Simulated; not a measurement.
# MoSi₂As₄ monolayer: how its atoms lie

MoSi₂As₄ monolayer; a = 3.559 Å in the plane. The picture shows the structure after relaxing cell and atoms with PBE with D3(BJ) dispersion.

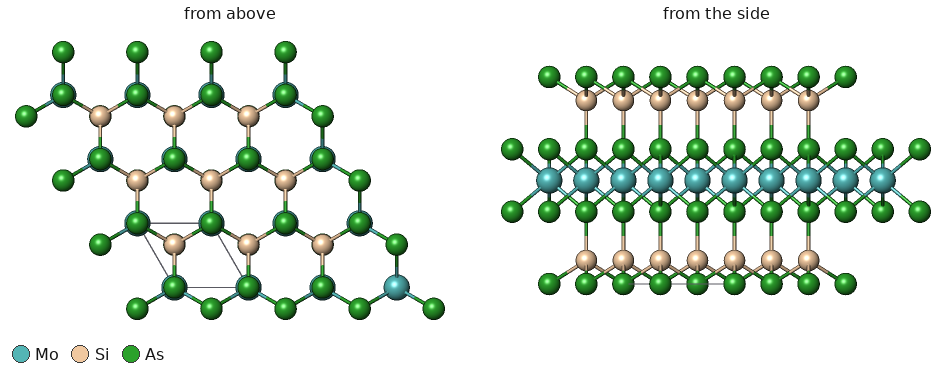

From bottom to top the planes hold As, Si, As, Mo, As, Si, As, and the layer measures 9.95 Å from the lowest to the highest nuclei. Each Mo has six As neighbours, 2.54 Å away, at the corners of a trigonal prism. Around each Si lie four As, 2.34–2.35 Å away. Seen from above, the lower neighbours of Mo hide right under the upper ones, as in any trigonal prism that stands upright.

Cost of the run (cell relaxation, PBE-D3(BJ), Si2MoAs4, 7 atoms, k-mesh 12×12×1, cutoff 420 eV): 1.9 min of wall time on 4 threads of Arm Neoverse V2, shared host.
